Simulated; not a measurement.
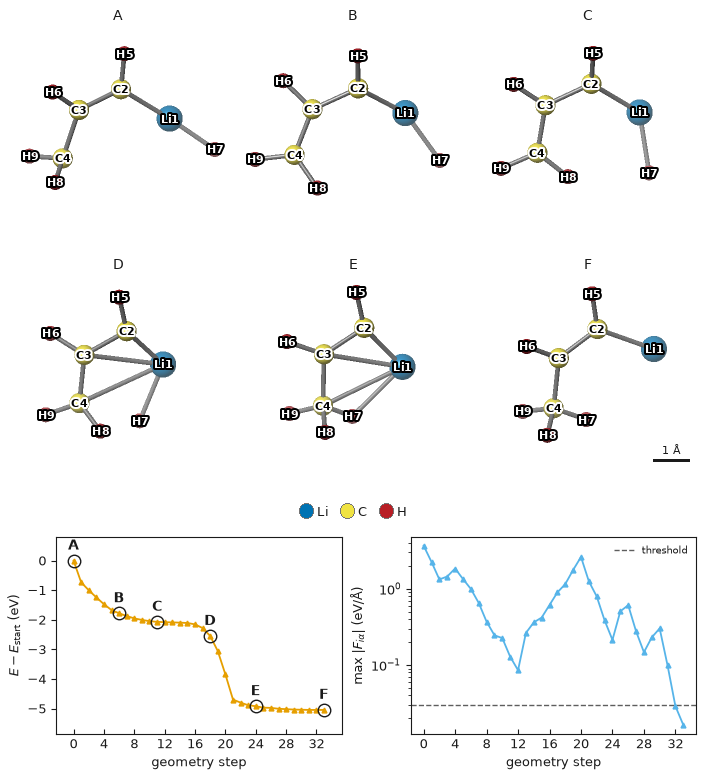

Frames of a relaxation of C₃H₅Li, marked on the history of the run. Style: ball-and-stick. Shown at a tilt.



Level of theory: RKS PBE-D4/def2-SVP. Settings: force threshold 0.03 eV/Å; at most 250 steps.

### What happens along the run?

The energy falls by 5.045 eV in 33 geometry steps. Largest force component: 3.7 eV/Å at the start, 0.016 eV/Å at the end. H7 moves most after the best rigid fit: 2.89 Å. Largest moves by element: H 2.89 Å, Li 0.67 Å, C 0.61 Å. Near-neighbour distances that change, for instance: C4–H7 4.479 → 1.115 Å, Li1–H7 1.590 → 2.726 Å, C2–C3 1.340 → 1.359 Å, C2–H5 1.098 → 1.115 Å. New bonds form, among them: C4–H7 (4.48 → 1.12 Å). Bonds break, among them: Li1–H7 (1.59 → 2.73 Å). Bond angles that change, for instance: Li1–C2–C3 124.1° → 122.1°, Li1–C2–H5 124.4° → 126.4°. The run took 60 s on 2 threads of Intel Xeon Platinum 8259CL @ 2.50GHz (shared host). From step 0 to 6: H8 moves most (0.91 Å), energy −1.780 eV. From step 6 to 11: H7 moves most (0.90 Å), energy −0.288 eV. From step 11 to 18: H7 moves most (1.15 Å), energy −0.479 eV. From step 18 to 24: H7 moves most (0.62 Å), energy −2.373 eV. From step 24 to 33: Li1 moves most (0.70 Å), energy −0.126 eV.

| step | E − E(0), eV | largest force component, eV/Å |
| --- | --- | --- |
| 0 | 0.0000 | 3.6813 |
| 1 | -0.7337 | 2.2538 |
| 2 | -1.0003 | 1.3288 |
| 3 | -1.2426 | 1.4515 |
| 4 | -1.4716 | 1.8489 |
| 5 | -1.6699 | 1.3459 |
| 6 | -1.7799 | 0.9985 |
| 7 | -1.8703 | 0.6538 |
| 8 | -1.9522 | 0.3714 |
| 9 | -2.0028 | 0.2461 |
| 10 | -2.0454 | 0.2256 |
| 11 | -2.0677 | 0.1287 |
| 12 | -2.0788 | 0.0856 |
| 14 | -2.0951 | 0.3633 |
| 15 | -2.1071 | 0.4199 |
| 16 | -2.1535 | 0.6140 |
| 17 | -2.2790 | 0.8980 |
| 18 | -2.5466 | 1.1543 |
| 20 | -3.8448 | 2.6192 |
| 21 | -4.6954 | 1.2559 |
| 22 | -4.7972 | 0.7950 |
| 23 | -4.8856 | 0.3861 |
| 25 | -4.9677 | 0.5073 |
| 26 | -4.9761 | 0.6111 |
| 27 | -5.0053 | 0.2775 |
| 28 | -5.0187 | 0.1474 |
| 29 | -5.0320 | 0.2311 |
| 31 | -5.0442 | 0.0993 |
| 32 | -5.0452 | 0.0289 |
| 33 | -5.0454 | 0.0164 |
